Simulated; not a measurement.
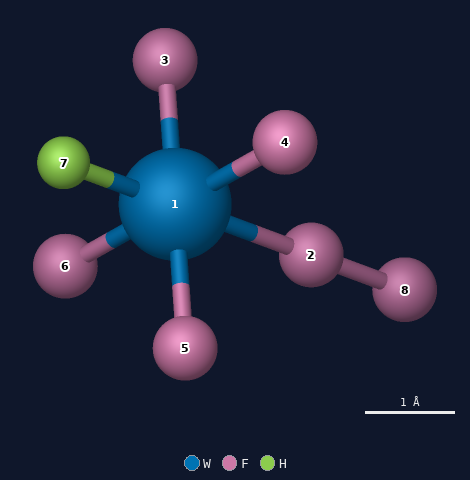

Fig. 1: The starting structure (ball-and-stick view, seen at a tilt; atoms are numbered from 1 in the order of the input). Sticks mark near contacts.

**Geometry relaxation of WHF6 (part 1 of 2)**

WHF6, multiplicity 2, computed with UKS PBE/def2-SVP.

The input holds or restrains some coordinates. It belongs to a series of runs on one base structure; here: pulled along the bonds that form and break, towards end B. Figures and captions count atoms from 1; the log counts them from 0 in places.

**Input**
```yaml
crystal:
  periodic: [false, false, false]
  atoms:
    - { symbol: W, position_ang: [0.0, 0.0, 0.0] }
    - { symbol: F, position_ang: [0.0, 0.0, 2.1] }
    - { symbol: F, position_ang: [1.85, 0.0, 0.0] }
    - { symbol: F, position_ang: [0.0, 1.85, 0.0] }
    - { symbol: F, position_ang: [-1.85, 0.0, 0.0] }
    - { symbol: F, position_ang: [0.0, -1.85, 0.0] }
    - { symbol: H, position_ang: [0.0, 0.0, -1.72] }
    - { symbol: F, position_ang: [0.0, 0.0, 3.54] }
magnetization:
  spin_polarized: true
  initial_magnetization: 1
basis:
  gaussian: { orbitals: def2-SVP }
hamiltonian:
  xc: pbe
relax:
  f_tol: 0.15
  max_steps: 25
  restrain:
    - { distance: [1, 7], at: 1.14, k: 30.0 }
    - { distance: [0, 1], at: 3.05, k: 30.0 }
output:
  orbitals: {}
```

Machine: 4 threads of Arm Neoverse V1, 24 GiB of memory available, shared host.

Run as:
```bash
dft run input.yaml --threads 4 --pin off --max-ram 5120MiB --backend cpu --events-out ev --progress --plain --runs-dir out
```

**What the program printed**
```
The last accepted step is kept in [file] (removed where the run ends without a failure and the disk answers)
Engine: dft, aarch64-unknown-linux-gnu
Functional definition: PBE
  parameter kappa = 0.804
  parameter beta = 0.06672455060314922
  exchange = pbe_x(kappa = kappa, mu = beta*pi^2/3)
  correlation = pbe_c(beta = beta)
1253 factors; their error is unknown
mean field evaluation 1: about -18104.4813 eV, gradient 5.6e1 eV
mean field evaluation 2: about -17715.7557 eV, gradient 2.4e2 eV
mean field evaluation 4: about -18107.7938 eV, gradient 4.4e1 eV
mean field evaluation 8: about -18115.5246 eV, gradient 1.3e1 eV
mean field evaluation 16: about -18116.3647 eV, gradient 1.3e0 eV
mean field evaluation 32: about -18116.4273 eV, gradient 2.7e-5 eV
mean field evaluation 64: about -18115.6526 eV, gradient 3.5e-4 eV
mean field evaluation 96: about -18116.3063 eV, gradient 2.8e0 eV
mean field evaluation 128: about -18116.4214 eV, gradient 3.4e-1 eV
mean field evaluation 160: about -18100.4134 eV, gradient 4.7e1 eV
mean field evaluation 192: about -18115.8844 eV, gradient 6.7e0 eV
mean field -18116.42731669 eV, -665.7664241330 hartree, gradient 2.3e-6 eV, S^2 0.755390; 18 other end points of the search recorded, 0 dependent functions left out
the calculation of the forces begins
reference -18116.42738824 eV, -665.7664267621 hartree; 35, 34 occupied and 86, 87 virtual orbitals, 1253 factors
WARN: the results are in doubt because the forces break the atoms' symmetry
relax step   1: F+E_penalty+E_count = -18116.42731669 eV  Δ(F+E_penalty+E_count) = +0.000e0 eV  max|allowed force component| = 8.139e0 eV/Å  E_restraint = 14.88750000 eV  max|allowed force component, restraints' pulls added| = 2.936e1 eV/Å  Δτ_max = 0.0000 Å  (741 SCF iters, accepted)
  distance F 1 - F 7 = 1.4400 Å
  distance W 0 - F 1 = 2.1000 Å
these checks for a lower state are left out or cut short: starts, cluster_reference, orbital_swaps, neighbouring_geometries, increment
1253 factors; their error is unknown
mean field -18115.91474940 eV, -665.7475876323 hartree, gradient 1.3e-5 eV, S^2 0.752559; 0 other end points of the search recorded, 0 dependent functions left out
[... from here on the field's lines of each further geometry are left out, up to the last ...]
relax step   2: F+E_penalty+E_count = -18115.91474940 eV  Δ(F+E_penalty+E_count) = +5.126e-1 eV  max|allowed force component| = 4.252e0 eV/Å  E_restraint = 5.86329255 eV  max|allowed force component, restraints' pulls added| = 2.030e1 eV/Å  Δτ_max = 0.1980 Å  (53 SCF iters, accepted)
relax step   3: F+E_penalty+E_count = -18114.79867490 eV  Δ(F+E_penalty+E_count) = +1.116e0 eV  max|allowed force component| = 1.155e1 eV/Å  E_restraint = 1.01586210 eV  max|allowed force component, restraints' pulls added| = 9.096e0 eV/Å  Δτ_max = 0.1948 Å  (50 SCF iters, accepted)
relax step   4: F+E_penalty+E_count = -18115.74170203 eV  Δ(F+E_penalty+E_count) = -9.430e-1 eV  max|allowed force component| = 5.871e0 eV/Å  E_restraint = 0.44455020 eV  max|allowed force component, restraints' pulls added| = 1.359e0 eV/Å  Δτ_max = 0.1991 Å  (43 SCF iters, accepted)
relax step   5: F+E_penalty+E_count = -18116.02614589 eV  Δ(F+E_penalty+E_count) = -2.844e-1 eV  max|allowed force component| = 3.329e0 eV/Å  E_restraint = 0.58001746 eV  max|allowed force component, restraints' pulls added| = 2.454e0 eV/Å  Δτ_max = 0.1906 Å  (44 SCF iters, accepted)
relax step   6: F+E_penalty+E_count = -18115.93671700 eV  Δ(F+E_penalty+E_count) = +8.943e-2 eV  max|allowed force component| = 4.497e0 eV/Å  E_restraint = 0.44546875 eV  max|allowed force component, restraints' pulls added| = 6.039e-1 eV/Å  Δτ_max = 0.0240 Å  (38 SCF iters, accepted)
relax step   7: F+E_penalty+E_count = -18115.93227740 eV  Δ(F+E_penalty+E_count) = +4.440e-3 eV  max|allowed force component| = 4.758e0 eV/Å  E_restraint = 0.41951050 eV  max|allowed force component, restraints' pulls added| = 2.662e-1 eV/Å  Δτ_max = 0.0785 Å  (39 SCF iters, accepted)
relax step   8: F+E_penalty+E_count = -18116.14605449 eV  Δ(F+E_penalty+E_count) = -2.138e-1 eV  max|allowed force component| = 2.695e0 eV/Å  E_restraint = 0.69593251 eV  max|allowed force component, restraints' pulls added| = 2.803e0 eV/Å  Δτ_max = 0.1950 Å  (44 SCF iters, rejected (line search))
relax step   9: F+E_penalty+E_count = -18115.99693602 eV  Δ(F+E_penalty+E_count) = -6.466e-2 eV  max|allowed force component| = 4.346e0 eV/Å  E_restraint = 0.45394678 eV  max|allowed force component, restraints' pulls added| = 4.522e-1 eV/Å  Δτ_max = 0.0974 Å  (44 SCF iters, accepted)
relax step  10: F+E_penalty+E_count = -18116.03319330 eV  Δ(F+E_penalty+E_count) = -3.626e-2 eV  max|allowed force component| = 3.929e0 eV/Å  E_restraint = 0.47564917 eV  max|allowed force component, restraints' pulls added| = 6.535e-1 eV/Å  Δτ_max = 0.0985 Å  (46 SCF iters, accepted)
relax step  11: F+E_penalty+E_count = -18116.00293605 eV  Δ(F+E_penalty+E_count) = +3.026e-2 eV  max|allowed force component| = 4.040e0 eV/Å  E_restraint = 0.43092277 eV  max|allowed force component, restraints' pulls added| = 8.442e-2 eV/Å  Δτ_max = 0.1047 Å  (44 SCF iters, accepted)
relax step  12: F+E_penalty+E_count = -18116.10389134 eV  Δ(F+E_penalty+E_count) = -1.010e-1 eV  max|allowed force component| = 2.732e0 eV/Å  E_restraint = 0.53812531 eV  max|allowed force component, restraints' pulls added| = 1.095e0 eV/Å  Δτ_max = 0.1913 Å  (44 SCF iters, rejected (line search))
relax step  13: F+E_penalty+E_count = -18116.03358307 eV  Δ(F+E_penalty+E_count) = -3.065e-2 eV  max|allowed force component| = 3.549e0 eV/Å  E_restraint = 0.45533282 eV  max|allowed force component, restraints' pulls added| = 3.464e-1 eV/Å  Δτ_max = 0.0933 Å  (39 SCF iters, accepted)
relax step  14: F+E_penalty+E_count = -18116.03166793 eV  Δ(F+E_penalty+E_count) = +1.915e-3 eV  max|allowed force component| = 3.336e0 eV/Å  E_restraint = 0.44701540 eV  max|allowed force component, restraints' pulls added| = 2.569e-1 eV/Å  Δτ_max = 0.1000 Å  (45 SCF iters, accepted)
relax step  15: F+E_penalty+E_count = -18116.07894698 eV  Δ(F+E_penalty+E_count) = -4.728e-2 eV  max|allowed force component| = 2.897e0 eV/Å  E_restraint = 0.49455126 eV  max|allowed force component, restraints' pulls added| = 7.409e-1 eV/Å  Δτ_max = 0.1471 Å  (45 SCF iters, rejected (line search))
relax step  16: F+E_penalty+E_count = -18116.02531943 eV  Δ(F+E_penalty+E_count) = +6.348e-3 eV  max|allowed force component| = 3.167e0 eV/Å  E_restraint = 0.43505065 eV  max|allowed force component, restraints' pulls added| = 1.226e-1 eV/Å  Δτ_max = 0.0736 Å  (39 SCF iters, accepted)
relax step  17: F+E_penalty+E_count = -18116.03446342 eV  Δ(F+E_penalty+E_count) = -9.144e-3 eV  max|allowed force component| = 3.232e0 eV/Å  E_restraint = 0.44139820 eV  max|allowed force component, restraints' pulls added| = 1.776e-1 eV/Å  Δτ_max = 0.0731 Å  (41 SCF iters, accepted)
relax step  18: F+E_penalty+E_count = -18116.05406089 eV  Δ(F+E_penalty+E_count) = -1.960e-2 eV  max|allowed force component| = 3.243e0 eV/Å  E_restraint = 0.46038143 eV  max|allowed force component, restraints' pulls added| = 4.237e-1 eV/Å  Δτ_max = 0.1094 Å  (43 SCF iters, accepted)
the calculation of the forces begins
reference -18116.01951854 eV, -665.7514378274 hartree; 35, 34 occupied and 86, 87 virtual orbitals, 1253 factors
relax step  19: F+E_penalty+E_count = -18116.01944757 eV  Δ(F+E_penalty+E_count) = +3.461e-2 eV  max|allowed force component| = 3.505e0 eV/Å  E_restraint = 0.42264754 eV  max|allowed force component, restraints' pulls added| = 2.926e-2 eV/Å  Δτ_max = 0.0376 Å  (41 SCF iters, accepted)
  distance F 1 - F 7 = 1.3078 Å
  distance W 0 - F 1 = 3.0449 Å
1253 factors; their error is unknown
mean field evaluation 352: about -18116.0194 eV, gradient 1.8e-5 eV
mean field evaluation 384: about -18115.6906 eV, gradient 4.6e0 eV
```

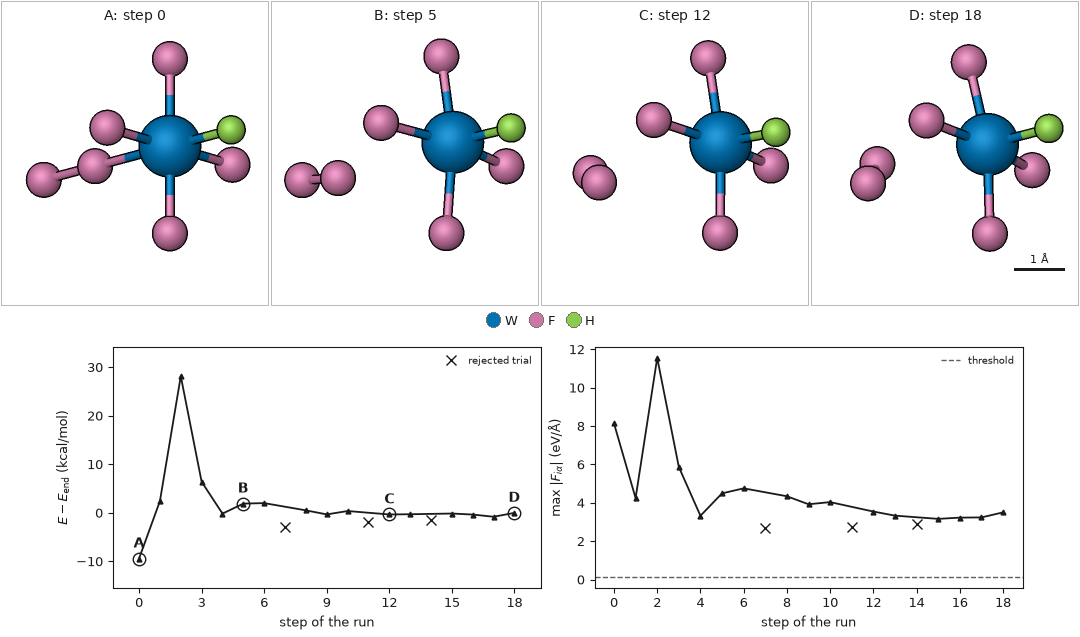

Fig. 2: Frames of the restrained relaxation (ball-and-stick view, seen at an oblique angle) above the curves, on which the letters mark them (the first geometry is step 0 here and step 1 in the log).

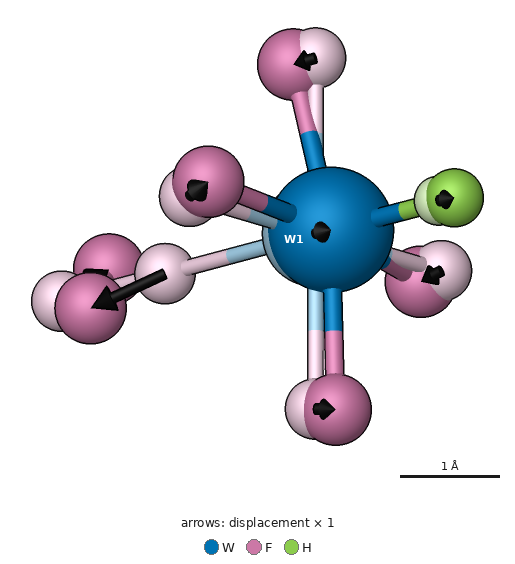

Fig. 3: Start (faint) and end (solid) with the displacements as black arrows, at true length (ball-and-stick view, seen at an oblique angle). The two geometries are laid on each other by the best rigid fit. After 18 geometry steps the energy has risen by 9.41 kcal/mol. The largest force component goes from 8.1 to 3.5 eV/Å. The line search rejected the trial steps at points 7, 11, 14 (counted from 0) and went back. The largest move after the best rigid fit is that of F2, 0.83 Å. By element the largest moves are F 0.83 Å, W 0.24 Å, H 0.20 Å. Distances before and after: W1–F2 2.100 → 3.045 Å, F2–F8 1.440 → 1.308 Å, W1–H7 1.720 → 1.684 Å, W1–F3 1.850 → 1.877 Å. Bonds break: W1–F2 (2.10 → 3.04 Å). Among the angles that change: F3–W1–F5 180.0° → 165.4°, F3–W1–H7 90.0° → 103.9°, F4–W1–H7 90.0° → 103.2°. (Atoms are counted from 1 in the order of the input.)

```
mean field -18116.01944757 eV, -665.7514352191 hartree, gradient 1.8e-5 eV, S^2 0.752614; 5 other end points of the search recorded, 0 dependent functions left out
the calculation of the forces begins
reference -18116.01951854 eV, -665.7514378274 hartree; 35, 34 occupied and 86, 87 virtual orbitals, 1253 factors
Total energy: -18116.01951854 eV, -665.7514378274 hartree
Atom 0 at    -0.011371    -0.018578    -0.236777 Å, force    -0.001688    -0.011430     0.179305 eV/Å
Atom 1 at    -0.317698    -0.397416     2.768928 Å, force    -2.765551    -3.486214    -2.506011 eV/Å
Atom 2 at     1.806735    -0.091651     0.225473 Å, force    -0.009806    -0.001805     0.001745 eV/Å
Atom 3 at    -0.081628     1.798181     0.245080 Å, force     0.005866     0.007563    -0.006813 eV/Å
Atom 4 at    -1.884989     0.064327    -0.226069 Å, force    -0.005588    -0.009220    -0.004619 eV/Å
Atom 5 at     0.087033    -1.893865    -0.315612 Å, force     0.000400    -0.012902    -0.003700 eV/Å
Atom 6 at     0.001097     0.029935    -1.920126 Å, force    -0.004893     0.008573    -0.016361 eV/Å
Atom 7 at     0.400822     0.509067     3.379102 Å, force     2.781259     3.505436     2.356455 eV/Å
Dipole moment:    -0.003220    -0.000446     0.120504 e Å
```

**Trajectory as extended XYZ (Å, eV, eV/Å), 19 frames, from step=1 to step=19**
```
8
Properties=species:S:1:pos:R:3:forces:R:3 step=1 energy=-18116.42732
W     0.0000    0.0000    0.0000    1.2824   1.2824   0.3077
F     0.0000    0.0000    2.1000   -1.0428  -1.0428  -8.1393
F     1.8500    0.0000    0.0000    0.2717  -0.0721  -0.0868
F     0.0000    1.8500    0.0000   -0.0721   0.2717  -0.0868
F    -1.8500    0.0000    0.0000   -0.4590   0.1834  -0.0377
F     0.0000   -1.8500    0.0000    0.1834  -0.4590  -0.0377
H     0.0000    0.0000   -1.7200   -0.5091  -0.5091  -0.0458
F     0.0000    0.0000    3.5400    0.3456   0.3456   8.1264
8
Properties=species:S:1:pos:R:3:forces:R:3 step=2 energy=-18115.91475
W     0.0121    0.0121   -0.1972    0.2700   0.2700   3.0206
F    -0.0210   -0.0210    2.2730   -0.4494  -0.4494  -4.1299
F     1.8586   -0.0004   -0.0130    0.4950  -0.2530   0.0084
F    -0.0004    1.8586   -0.0130   -0.2530   0.4950   0.0084
F    -1.8501    0.0048   -0.0122   -0.2189   0.3690  -0.1440
F     0.0048   -1.8501   -0.0122    0.3690  -0.2189  -0.1440
H    -0.0109   -0.0109   -1.7527   -0.4298  -0.4298  -2.8713
F     0.0069    0.0069    3.6474    0.2171   0.2171   4.2518
8
Properties=species:S:1:pos:R:3:forces:R:3 step=3 energy=-18114.79867
W     0.0168    0.0168   -0.3348   -0.2206  -0.2206   5.1213
F    -0.0293   -0.0293    2.4674   -0.3971  -0.3971 -11.4106
F     1.8695   -0.0094   -0.0116   -0.0646  -0.2780  -0.2396
F    -0.0094    1.8695   -0.0116   -0.2780  -0.0646  -0.2396
F    -1.8513    0.0161   -0.0165    0.3857   0.3163  -0.3081
F     0.0161   -1.8513   -0.0165    0.3163   0.3857  -0.3081
H    -0.0206   -0.0206   -1.8446   -0.1235  -0.1235  -4.1664
F     0.0083    0.0083    3.6882    0.3818   0.3818  11.5512
8
Properties=species:S:1:pos:R:3:forces:R:3 step=4 energy=-18115.74170
W     0.0107    0.0107   -0.3674    0.2703   0.2703   1.3376
F    -0.0365   -0.0365    2.5985   -0.2681  -0.2681  -5.8487
F     1.8613   -0.0429   -0.0401   -0.0041  -0.0718  -0.1847
F    -0.0429    1.8613   -0.0401   -0.0718  -0.0041  -0.1847
F    -1.8334    0.0494   -0.0505   -0.2545   0.1196  -0.1658
F     0.0494   -1.8334   -0.0505    0.1196  -0.2545  -0.1658
H    -0.0226   -0.0226   -2.0171   -0.0441  -0.0441  -0.6586
F     0.0140    0.0140    3.8871    0.2527   0.2527   5.8707
```

Run time: the PBE/def2-SVP relaxation behind this (8 atoms in its input) took 85 s (wall time) on 4 threads of Arm Neoverse V1. The machine was shared with other jobs. The program was a development build.
